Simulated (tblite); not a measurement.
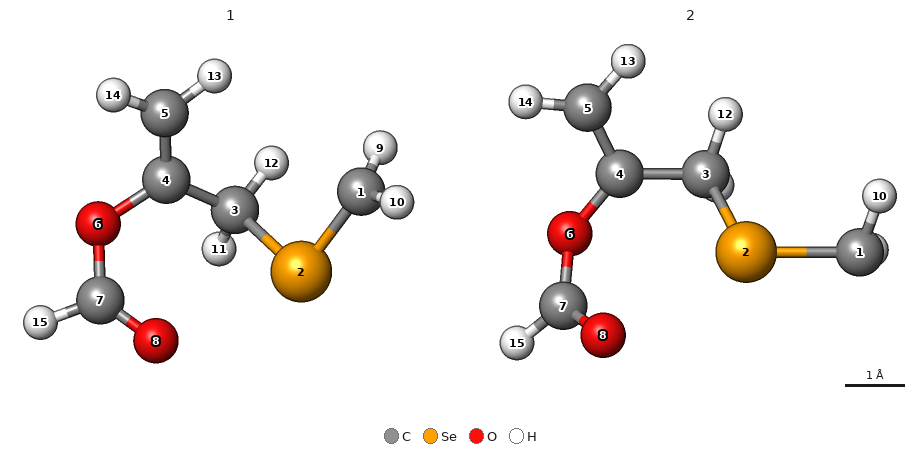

Two geometries of C5H7O2Se (multiplicity 2), drawn at one scale. One is the start of a relaxation, the other its converged end. The picture is a ball-and-stick view, seen face on.

Level of theory: tblite 0.8.0, GFN2-xTB geometry optimisation, gas phase. 

Which of the two is the end point?

Structure 1 is the relaxed one. The energy falls by 167.1 kJ/mol in 121 geometry steps. The atom that moves furthest after the best rigid fit is H9 (1.97 Å). By element the largest moves are H 1.97 Å, C 1.27 Å, O 0.90 Å, Se 0.60 Å. Near-neighbour distances that change, for instance: C1–Se2 1.961 → 1.817 Å, Se2–C3 1.901 → 2.008 Å, Se2–O8 2.855 → 2.786 Å, C7–O8 1.255 → 1.197 Å. Bond angles that change, for instance: Se2–C1–H9 104.5° → 120.0°, C1–Se2–C3 108.9° → 97.1°, Se2–C1–H10 105.9° → 116.8°. Groups turn about Se2–C3 by about 90°, C3–C4 by about 30°.

Time and hardware: the GFN2-xTB geometry optimisation behind this (15 atoms in its input) took 0.86 s on one thread of Arm Neoverse V1, with a peak memory of 0.18 GiB. The host was shared with other jobs.
